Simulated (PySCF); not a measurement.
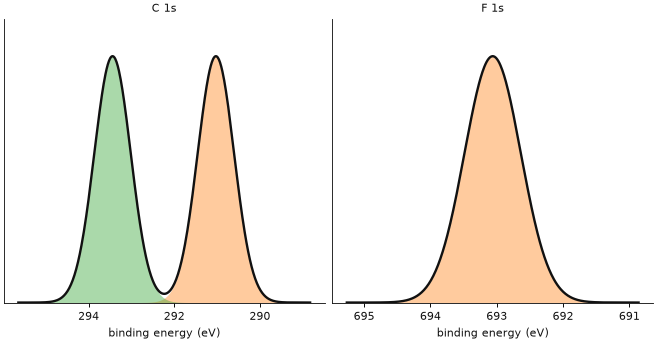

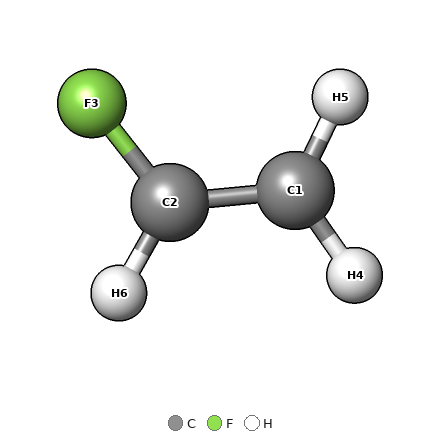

Simulated XPS of C₂H₃F, SMILES C=CF. Vertical core-electron binding energies by ΔSCF (B3LYP, pcX-2 on the ionised atom, pcseg-1 elsewhere, spin-free X2C; PySCF, at a PBE0-D3(BJ)/def2-SVP geometry (no frequency check)), gas phase, against the vacuum level. One atom of each kind was ionised; within a panel, areas follow the number of like atoms, each panel is scaled alone, Gaussians of 1.0 eV full width. Only the regions named are shown.

> Which atoms give which peak?

```csv
level,atoms,binding energy (eV)
C 1s,C2,293.4
C 1s,C1,291.0
F 1s,F3,693.1
```

> How large is the chemical shift across the C 1s region?

2.4 eV, from C1 at 291.0 eV to C2 at 293.4 eV.

The PySCF run behind this (6 atoms in its input) took 7.8 s of wall time on one thread of Arm Neoverse N1, with a peak memory of 0.34 GiB. The host was shared, so the time is rough.
